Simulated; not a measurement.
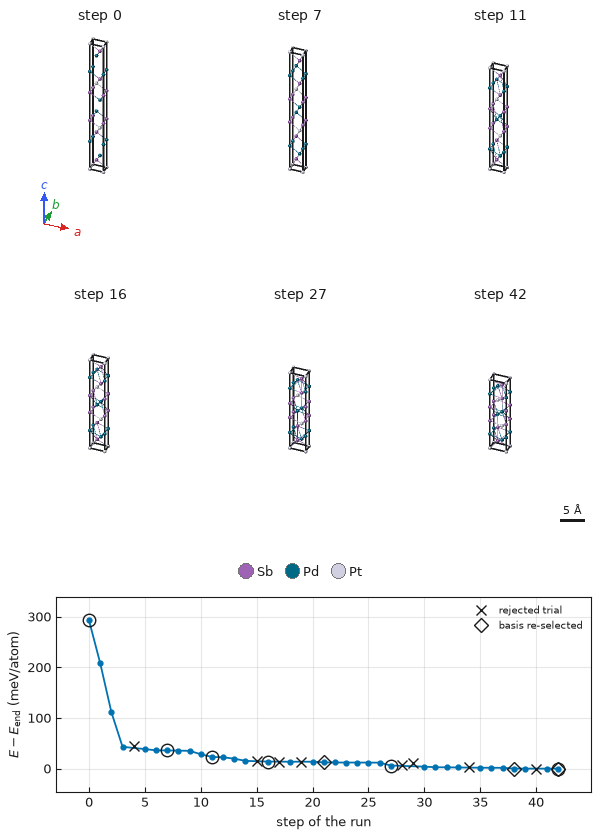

Frames of a relaxation of solid Sb2Pd2Pt (built on the Bi2Te2S-166 type type), marked on the history of the run. The picture is a ball-and-stick view of the conventional cell (3 times the calculation's cell), seen slightly off an axis. Lengths and directions refer to the drawn axes.

Method: DFT, PBEsol, plane waves, PAW. (plane-wave cutoff 420 eV; k-point mesh 6 × 6 × 6; occupations fermi dirac; smearing width 0.03 eV; no spin polarisation; cell and atoms relaxed; force threshold 0.01 eV/Å; at most 120 steps)

### Describe the path.

The largest moves relative to the cell, 0.20 Å, are those of Pd atoms. By element the largest moves are Pd 0.20 Å, Sb 0.17 Å. Pt stays in place. Cell: a = b 3.753 → 4.546 Å (+21.1 %), c 27.440 → 14.972 Å (−45.4 %). Volume −19.9 %. Among the contacts that change: Sb–Sb 6.102 → 2.996 Å, Pd–Sb 4.603 → 2.882 Å, Pd–Sb 5.034 → 3.367 Å, Pd–Pd 3.689 → 2.895 Å. New bonds form: Pd–Pd (3.69 → 2.89 Å), Pd–Sb (4.60 → 2.88 Å), Sb–Sb (6.10 → 3.00 Å). Bond angles that change, for instance: Pd–Sb–Pd 89.4° → 110.2°, Sb–Pd–Sb 89.4° → 110.2°, Pd–Sb–Pt 90.2° → 70.8°. The space group stays R-3m (No. 166). Over 31 accepted moves (42 points after the start) the energy falls by 293 meV per atom. Largest force component: 1.7 eV/Å at the start, 0.0023 eV/Å at the end. Pressure: −0.03 GPa at the start and −0.01 GPa at the end. The line search rejected the trial steps at points 4, 15, 17, 19, 28, 29, 34, 40 of the run. The SCF was repeated 3 times at an unchanged geometry on a basis and grid sized afresh for the cell, which shifted the energy by 1.5 meV per atom at most. The run took 6.3 min on 2 threads of Intel(R) Xeon(R) Processor @ 2.50GHz (Skylake/Cascade Lake), on a shared host, peak memory 0.54 GiB. From step 0 to 7: Pd atoms move most (0.55 Å), volume −13.5 %, energy −257 meV per atom. From step 7 to 11: Sb atoms move most (0.02 Å), volume +0.7 %, energy −12.9 meV per atom. From step 11 to 16: Sb and Pd atoms move most (0.02 Å), volume −2.4 %, energy −9.1 meV per atom. From step 16 to 27: Pd atoms move most (0.09 Å), volume −4.7 %, energy −7.7 meV per atom. From step 27 to 42: Sb atoms move most (0.09 Å), volume −1.3 %, energy −6.1 meV per atom.
